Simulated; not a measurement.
AlH₂SClF₂: several calculations on one system

## 1. Relaxation

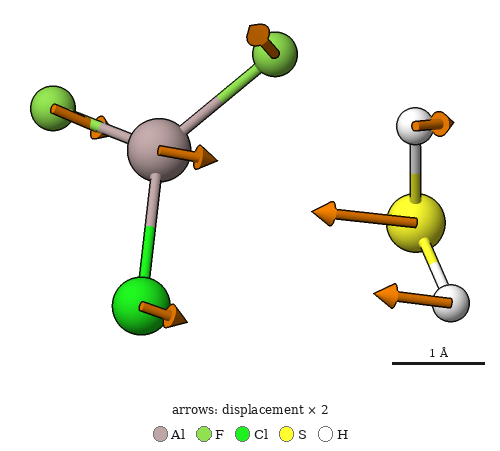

A relaxation of AlH2SClF2. The starting structure is drawn; orange arrows show the displacements, 2 times their true length. The two geometries are superimposed by the best rigid fit.

The picture is a ball-and-stick view, seen at a tilt.

The run was meant to prepare an end point of a later path (reaction) calculation, from a guessed geometry; whether the relaxed structure still is that end point isn't judged here.

Level of theory: RKS BHLYP/def2-SVP. Settings: no spin polarisation; force threshold 0.03 eV/Å; at most 50 steps.

**What happened in the run?**

The largest move after the best rigid fit is that of the S atom, 0.62 Å. Largest moves by element: S 0.62 Å, H 0.46 Å, F 0.42 Å, Al 0.35 Å, Cl 0.30 Å. Near-neighbour distances that change, for instance: Al–S 3.447 → 2.503 Å, H–S 1.375 → 1.344 Å, Al–Cl 2.064 → 2.095 Å, Al–F 1.670 → 1.655 Å. New bonds form, among them: Al–S (3.45 → 2.50 Å). Among the angles between lasting bonds that change: F–Al–Cl 121.7° → 118.3°. Over 9 geometry steps the energy falls by 12.4 kcal/mol. Largest force component: 0.93 eV/Å at the start, 0.023 eV/Å at the end. Cost: 25 s on 2 threads of Arm Neoverse V1 (shared host), peak memory 0.19 GiB.

## 2. Relaxation

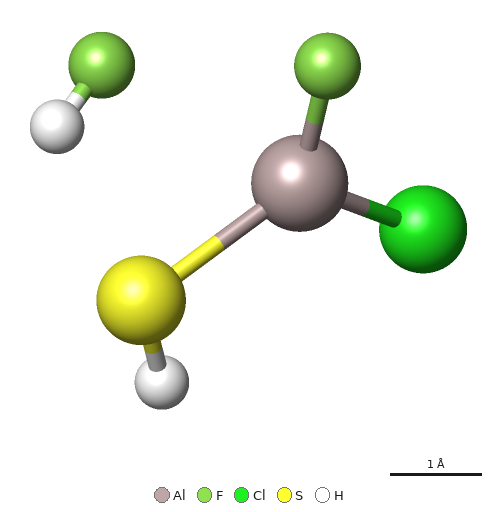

AlH2SClF2, before the relaxation. A ball-and-stick model, seen face on.

The run was meant to prepare an end point of a later path (reaction) calculation, from a guessed geometry; whether the relaxed structure still is that end point isn't judged here.

Computed with RKS BHLYP/def2-SVP.

Input file:
```yaml
crystal:
  periodic: [false, false, false]
  atoms:
    - { symbol: Al, position_ang: [-0.0433, -0.58001, -0.534327] }
    - { symbol: F, position_ang: [-0.170282, -0.084695, 2.298022] }
    - { symbol: F, position_ang: [1.352642, 0.265174, -0.726541] }
    - { symbol: Cl, position_ang: [-1.812876, 0.177258, -1.315372] }
    - { symbol: S, position_ang: [0.109329, -2.634022, 0.333123] }
    - { symbol: H, position_ang: [-1.203046, -2.912605, 0.197192] }
    - { symbol: H, position_ang: [-0.077267, -1.001401, 2.346003] }
basis:
  gaussian: { orbitals: def2-SVP }
hamiltonian:
  xc: { name: BHLYP }
relax:
  f_tol: 0.03
  max_steps: 50
```

Run as
```bash
dft run input.yaml --threads 2 --pin off --max-ram 3072MiB --backend cpu --events-out ev --progress --plain --runs-dir out
```

Q: Predict the outcome.

A: Over 9 accepted moves (10 points after the start) the energy falls by 10.7 kcal/mol. The largest force component goes from 0.67 to 0.012 eV/Å. The line search rejected the trial step at point 9 of the run, counted from 0. The atom that moves furthest after the best rigid fit is F2 (0.57 Å). By element the largest moves are F 0.57 Å, H 0.36 Å, Al 0.34 Å, Cl 0.26 Å, S 0.09 Å. Some distances before and after: Al1–F2 2.878 → 1.976 Å, Al1–H7 2.911 → 2.246 Å, F2–H7 0.923 → 0.952 Å, Al1–S5 2.235 → 2.225 Å. New bonds form, among them: Al1–F2 (2.88 → 1.98 Å). Among the angles between lasting bonds that change: Cl4–Al1–S5 122.6° → 119.5°. The run took 28 s on 2 threads of Arm Neoverse V1, on a shared host, peak memory 0.19 GiB.

Final geometry:

```xyz
7

Al   -0.0412   -0.5130   -0.1996
F    -0.1966   -0.1034    1.7270
F     1.3866    0.2379   -0.5382
Cl   -1.8148    0.1749   -1.0550
S     0.1218   -2.6435    0.4213
H    -1.1846   -2.9076    0.2548
H    -0.1159   -1.0155    1.9878
```

After the run, drawn alike:

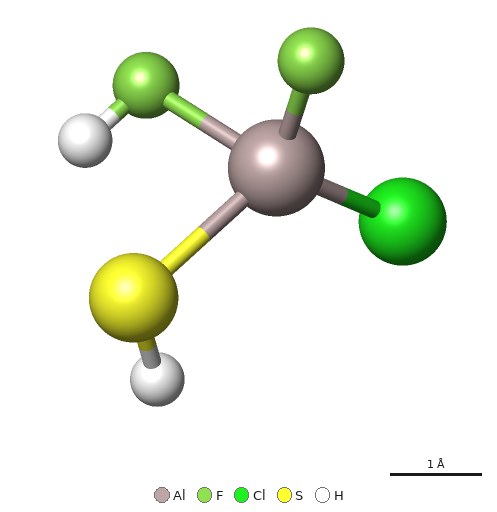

Limits of the set-up: the start holds two separate molecules, 2.6 Å apart at their closest, whose relative position is a soft coordinate and is computed without a dispersion correction.

## 3. Path

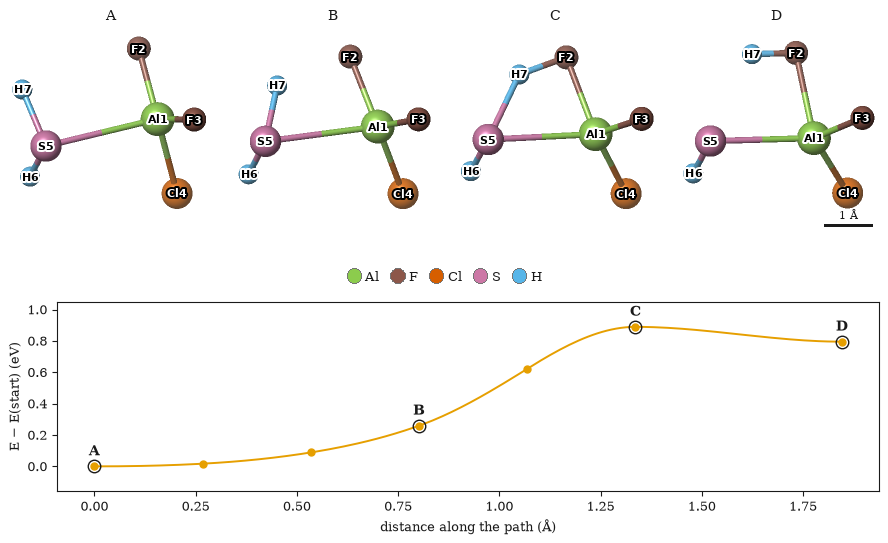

A nudged-elastic-band calculation for AlH2SClF2. Images are numbered from 0 (start) to 6 (end). Frames A to D are images 0, 3, 5, 6. A ball-and-stick model, seen at a tilt.

Level of theory: RKS BHLYP/def2-SVP.

The input:
```yaml
crystal:
  periodic: [false, false, false]
  atoms:
    - { symbol: Al, position_ang: [-0.031305, -0.037375, 0.015134] }
    - { symbol: F, position_ang: [-0.245847, 0.473224, 1.574336] }
    - { symbol: F, position_ang: [1.472785, 0.151047, -0.634753] }
    - { symbol: Cl, position_ang: [-1.684758, 0.045236, -1.268446] }
    - { symbol: S, position_ang: [0.023078, -2.472648, 0.588839] }
    - { symbol: H, position_ang: [-1.29264, -2.680744, 0.41352] }
    - { symbol: H, position_ang: [-0.086116, -2.249039, 1.909472] }
basis:
  gaussian: { orbitals: def2-SVP }
hamiltonian:
  xc: { name: BHLYP }
neb:
  order_check: false
  images: 5
  f_tol: 0.05
  max_iterations: 60
  final_atoms:
    - { symbol: Al, position_ang: [-0.01236648, -0.51644547, -0.19028103] }
    - { symbol: F, position_ang: [-0.18885464, -0.1206469, 1.73737725] }
    - { symbol: F, position_ang: [1.45023567, 0.18057825, -0.49346087] }
    - { symbol: Cl, position_ang: [-1.74051791, 0.25007782, -1.07155743] }
    - { symbol: S, position_ang: [0.05419151, -2.65787479, 0.41029377] }
    - { symbol: H, position_ang: [-1.25818236, -2.86823219, 0.21605189] }
    - { symbol: H, position_ang: [-0.14930879, -1.03775572, 1.98967843] }
  initial_path:
    images:
      - { positions_ang: [[-0.031305, -0.037375, 0.015134], [-0.245847, 0.473224, 1.574336], [1.472785, 0.151047, -0.634753], [-1.684758, 0.045236, -1.268446], [0.023078, -2.472648, 0.588839], [-1.29264, -2.680744, 0.41352], [-0.086116, -2.249039, 1.909472]] }
      - { positions_ang: [[-0.01008544, -0.02799912, 0.01022313], [-0.16875696, 0.31687226, 1.72949646], [1.48667541, 0.08374581, -0.69332236], [-1.74720244, 0.0404884, -1.23196642], [-0.10914051, -2.44919156, 0.66397057], [-1.17101095, -2.84087136, 0.20117277], [-0.12528211, -1.89334343, 1.91852785]] }
      - { positions_ang: [[0.01113412, -0.01862324, 0.00531226], [-0.09166691, 0.16052051, 1.88465691], [1.50056582, 0.01644463, -0.75189172], [-1.80964688, 0.03574081, -1.19548684], [-0.24135902, -2.42573512, 0.73910214], [-1.0493819, -3.00099872, -0.01117446], [-0.16444823, -1.53764787, 1.9275837]] }
      - { positions_ang: [[0.03235368, -0.00924736, 0.00040139], [-0.01457687, 0.00416877, 2.03981737], [1.51445623, -0.05085656, -0.81046108], [-1.87209132, 0.03099321, -1.15900725], [-0.37357753, -2.40227868, 0.81423371], [-0.92775285, -3.16112608, -0.2235217], [-0.20361434, -1.1819523, 1.93663956]] }
      - { positions_ang: [[0.01744696, -0.17831339, -0.06315941], [-0.07266946, -0.03743646, 1.939004], [1.49304938, 0.02628838, -0.70479434], [-1.82823351, 0.10402142, -1.12985731], [-0.23098785, -2.48747738, 0.67958706], [-1.03789602, -3.06349478, -0.07699717], [-0.18551249, -1.13388677, 1.95431918]] }
      - { positions_ang: [[0.00254024, -0.34737943, -0.12672022], [-0.13076205, -0.07904168, 1.83819062], [1.47164253, 0.10343331, -0.59912761], [-1.78437571, 0.17704962, -1.10070737], [-0.08839817, -2.57267609, 0.54494042], [-1.14803919, -2.96586348, 0.06952736], [-0.16741064, -1.08582125, 1.9719988]] }
      - { positions_ang: [[-0.01236648, -0.51644547, -0.19028103], [-0.18885464, -0.1206469, 1.73737725], [1.45023567, 0.18057825, -0.49346087], [-1.74051791, 0.25007782, -1.07155743], [0.05419151, -2.65787479, 0.41029377], [-1.25818236, -2.86823219, 0.21605189], [-0.14930879, -1.03775572, 1.98967843]] }
```

Run as
```bash
dft run input.yaml --threads 2 --pin off --max-ram 3072MiB --backend cpu --events-out ev --progress --plain --runs-dir out
```

Question: Describe the mechanism and the energy profile.

Answer: A hydrogen atom shifts from one atom to another. Breaking: S5–H7 (1.34 → 1.71 at the top → 2.27 Å). Forming: F2–H7 (2.75 → 1.12 at the top → 0.95 Å). Forward barrier 0.89 eV, backward barrier 0.09 eV, with image 5 at the top; the reaction energy is +0.80 eV. The band converged in 14 iterations, with a climbing image at the top. At the top, the vibrational analysis gives one imaginary mode (792i cm⁻¹), as a transition state must have.

The run took 2.7 min on 2 threads of Arm Neoverse V1 (shared host), peak memory 0.2 GiB.
